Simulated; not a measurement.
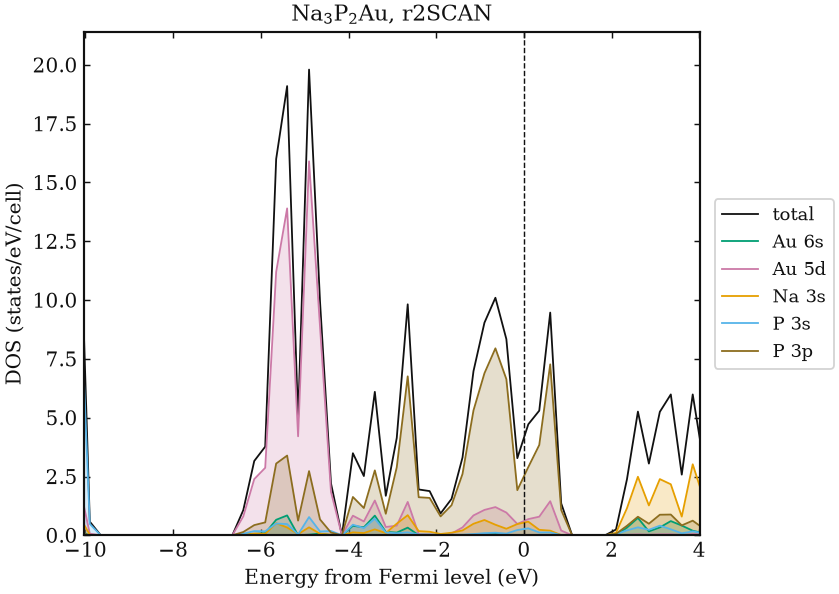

Density of states of Na3P2Au, space group P1, 12 atoms in the cell, cell charge +1 e. Method: DFT with r2SCAN, PAW plane waves, no spin polarisation, 3×3×3 k mesh, 500 eV cutoff. Energies are counted from the Fermi level. The partial curves are projected on Löwdin-orthogonalised atomic shells.

It is a metal. The density of states at the Fermi level is about 4 per eV and cell (mean within 0.25 eV), or 0.33 per atom. By projected weight, the states within 0.3 eV of the Fermi level are P 3p (65 %), Au 5d (15 %) and Na 3s (15 %). Over the range shown, the centre of the Au 5d weight lies 4.5 eV below the Fermi level, and the shell is essentially full.

The structure was built from a prototype or by substitution, so it need not be a known phase. The atoms aren't at rest in this cell (largest force 0.9 eV/Å), so the relaxed material can differ. The cell carries a charge of +1 e on a uniform background. Spin-orbit coupling is left out, which matters for Au.

Run time: the run behind this (12 atoms in its input) needed 4.2 min (wall time) on 2 threads (processor not recorded). The program was a development build.
